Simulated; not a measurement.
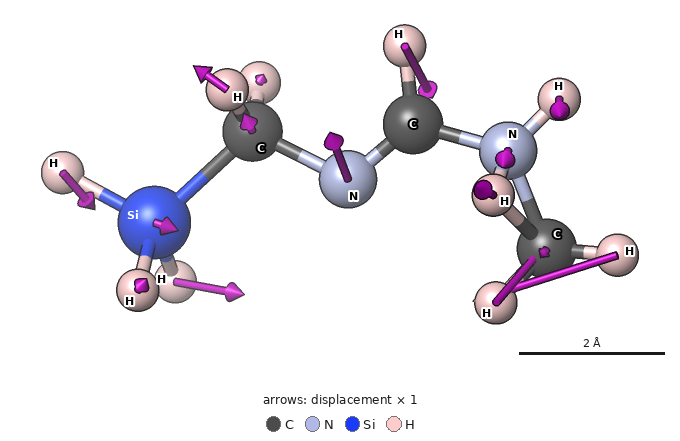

This is a relaxation of C$_{3}$H$_{10}$N$_{2}$Si. The starting structure is drawn; purple arrows show the displacements, at their true length. The two geometries are superimposed by the best rigid fit.

Style: ball-and-stick. Shown at a tilt.

The run was meant to prepare an end point of a later path (hydrogen shift) calculation, from a guessed geometry; whether the relaxed structure still is that end point isn't judged here.

Method: RKS PBE/STO-3G. (no spin polarisation; force threshold 0.02 eV/Å; at most 50 steps)

Q: Describe the change and its energy.

A: The energy falls by 4.233 eV in 28 geometry steps. The largest force component goes from 11 to 0.011 eV/Å. The largest move after the best rigid fit is that of an H atom, 2.19 Å. By element the largest moves are H 2.19 Å, N 1.10 Å, Si 0.39 Å, C 0.36 Å. Some distances before and after: C–H 1.472 → 2.163 Å, C–N 1.391 → 1.567 Å, C–N 1.193 → 1.327 Å, C–H 1.051 → 1.120 Å. Bond angles that change, for instance: C–N–H 69.3° → 110.7°, H–N–H 127.5° → 106.6°, N–C–N 125.1° → 114.7°. Among other motions, groups turn about C–N by about 65°. The run took 50 s on 1 thread of AMD EPYC 9R45 96-Core Processor (Zen 5), on a shared host, peak memory 0.14 GiB.

Limits of the set-up: STO-3G is a minimal basis, so the numbers are rough.
